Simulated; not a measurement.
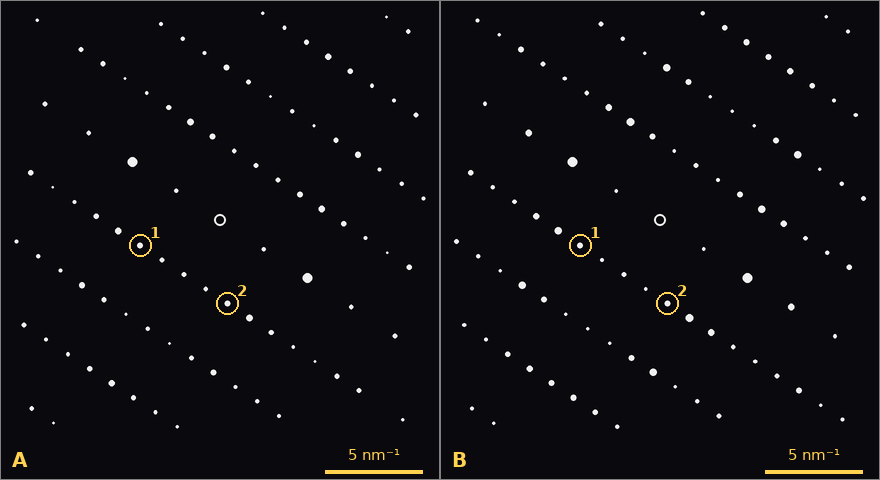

Kinematic electron diffraction patterns (120 kV, B = 0.5 Å², same scale) along [010] of the run's own cell, for the start and the end of one relaxation of NaNF3 with the program, DFT, PAW plane waves, pbe. k mesh 6×6×3. The start is a generated model structure, and the relaxation ends in the nearest stationary point of its symmetry, not necessarily the ground state. Spot 1 is -1 0 -2 and spot 2 is -1 0 2 in both.

Start structure:

```
CELL_PARAMETERS angstrom
3.10005 0.00000 0.00000
1.55002 -5.04303 0.00000
0.00000 0.00000 -7.36915
ATOMIC_POSITIONS crystal
Na 0.74570 0.50860 0.75000
Na 0.25430 0.49140 0.25000
N 0.00000 0.00000 0.00000
N 0.00000 0.00000 0.50000
F 0.08420 0.83160 0.75000
F 0.91580 0.16840 0.25000
F 0.62780 0.74440 0.05630
F 0.37220 0.25560 0.55630
F 0.37220 0.25560 0.94370
F 0.62780 0.74440 0.44370
```

Q: Which pattern belongs to the start structure, and which to the relaxed one?

A: B is the start: its cell gives d(1) = 2.309 Å, d(2) = 2.309 Å and an angle of 77.6°. The spot positions hardly differ, so the intensities decide: those computed from the start structure match B, and A is the relaxed structure.

Q: Name reflections whose intensity changes strongly on relaxation.

A: 0 0 6 goes from 18 to 2.9 % of the strongest spot; 1 0 4 goes from 16 to 5.1 % of the strongest spot; 2 0 -3 goes from 29 to 11 % of the strongest spot.

Q: What did the relaxation do to the structure and the energy?

A: The cell was held fixed; with the mean shift removed, the atoms moved by up to 0.40 Å relative to the cell; the space group stayed Cmcm (No. 63); the free energy fell by 51 meV an atom.

The run behind this (10 atoms in its input) took 46 s on 2 threads of Arm Neoverse V2, with a peak memory of 0.44 GiB. Command: `dft run input.yaml --threads 2 --pin off --max-ram 2560MiB --backend cpu --events-out ev --progress --plain --runs-dir out`. The host was shared, so the time is rough. The program was a development build.
